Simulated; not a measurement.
# NbC/WS2/TaN: predicting the current at a higher bias

How it was computed: unnamed code, plane waves with PAW datasets, PBE. The lower electrode is NbC (rock salt 111), the upper TaN (rock salt 111) and the barrier 6 atomic planes of WS2 (2H layers), 14.3 Å between the electrodes' last planes; the interfaces come from a short slab relaxed first (with D3(BJ) where the barrier is layered). Density and potential are solved under bias with the ions held; a positive bias raises the lower lead's Fermi level. The zero-bias conductance is G₀ = 7.06e11 S/m². The mesh check is the change of the current on every other mesh point.

Runs in hand:

```tsv
V (V)	J (ampere/m²)	J / G₀V	mesh check (%)	lead misfit (meV)
−0.20	−1.34e11	0.9508	34	28
+0.20	2.89e11	2.0489	5	29
```

Q: Write J = G₀V (1 + aV + bV²), the first terms of a series in the bias, fix a and b from the two rows, and predict J at +1 V.

A: The odd part gives a = (2.0489 − 0.9508) / (2 × 0.2) = 2.745 V⁻¹, and the even part b = ((2.0489 + 0.9508) / 2 − 1) / 0.2² = 12.496 V⁻². At 1 V the bracket is 1 + (2.745) + (12.496) = 16.242, so J = 1.15e13 ampere/m².

What the calculation gave: The run gave 3.72e12 ampere/m² (J / G₀V = 5.275), with a mesh check of 12 %. The prediction is 3.08 times that, too high by a factor of 3.1. Whether higher terms of the series or mesh errors of the fitted rows make the miss wasn't traced.

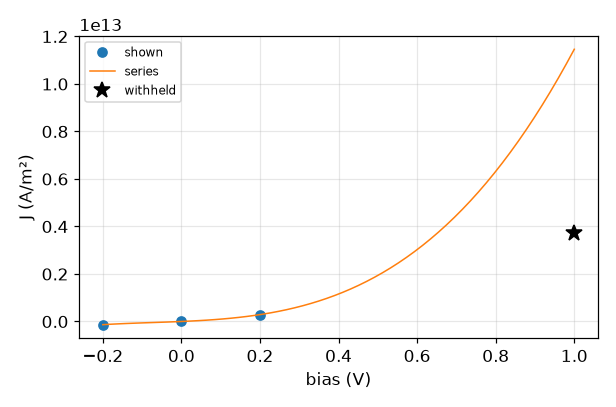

Series and withheld point.

Caveats: The interfaces are ideal, one cell wide, strained to a common net and relaxed from one registry with their symmetry kept. No spin-orbit coupling, phonons, disorder or image charges enter. The rows shown are chosen by tests on error estimates (under 100 to 120 %), lead steps (under 150 meV, though the program warns over 25), intact interfaces and, for fits, a steady trend in the rows shown; the data set holds 87 series of this kind, and not all pass.

Measured cost of this study's runs, whether or not they are used above (cutoff 420 eV), all on 4 threads of Arm Neoverse V1, shared host:

| run | level | formula | atoms | k-mesh | wall time |
| --- | --- | --- | --- | --- | --- |
| cell relaxation | PBE+D3(BJ) | NbC | 6 | 12×12×4 | 12 s |
| cell relaxation | PBE+D3(BJ) | TaN | 6 | 12×12×4 | 15 s |
| relaxation of atoms | PBE+D3(BJ) | TaNbWCS2N | 14 | 8×8×1 | 60 s |
| SCF and current under bias | PBE | Ta9Nb8W2C9S4N8 | 40 | 12×12×1 | 41 min |

[Logs are printed without paths, hosts, clocks, repeated set-up lines and the standing remarks that a program may print on its own settings, such as how far it seeks lower states.]
